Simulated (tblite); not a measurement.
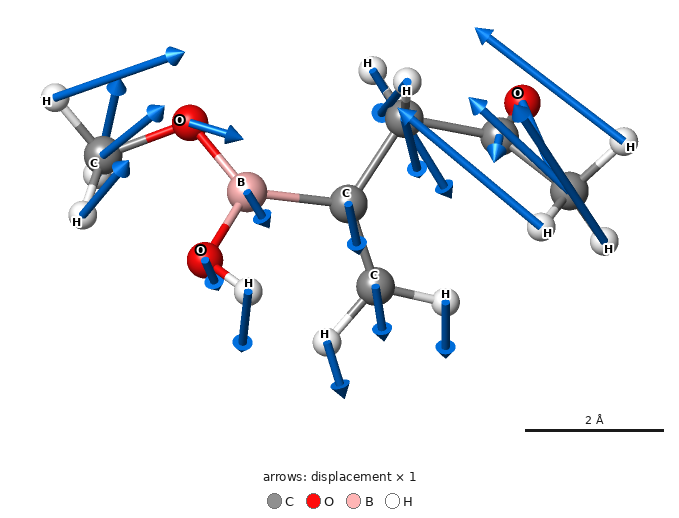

This is a relaxation of C$_{6}$H$_{11}$BO$_{3}$. The starting structure is drawn; blue arrows show the displacements, at their true length. The two geometries are superimposed by the best rigid fit.

The picture is a ball-and-stick view, seen at a tilt.

Level of theory: GFN2-xTB geometry optimisation, gas phase in tblite 0.8.0. 

> Atoms of which element are displaced furthest, and by how much?

Hydrogen: up to 3.28 Å, against 2.14 Å for carbon.

> Describe the change and its energy.

The energy falls by 111.6 kJ/mol in 283 geometry steps. The largest move after the best rigid fit is that of an H atom, 3.28 Å. By element the largest moves are H 3.28 Å, C 2.14 Å, O 2.12 Å, B 0.77 Å. Near-neighbour distances that change, for instance: B–O 1.455 → 1.350 Å, B–O 1.442 → 1.361 Å, C–O 1.255 → 1.205 Å, C–H 1.126 → 1.087 Å. Among the angles between lasting bonds that change: B–O–C 112.2° → 123.5°, C–C–C 124.0° → 114.5°, C–C–C 126.2° → 119.0°. Among other motions, groups turn about C–C by about 85°, B–O by about 35°, B–C by about 35°.

The GFN2-xTB geometry optimisation behind this (21 atoms in its input) took 2 s of wall time on one thread of Arm Neoverse V2, with a peak memory of 0.18 GiB. The host was shared with other jobs, which can slow a run.
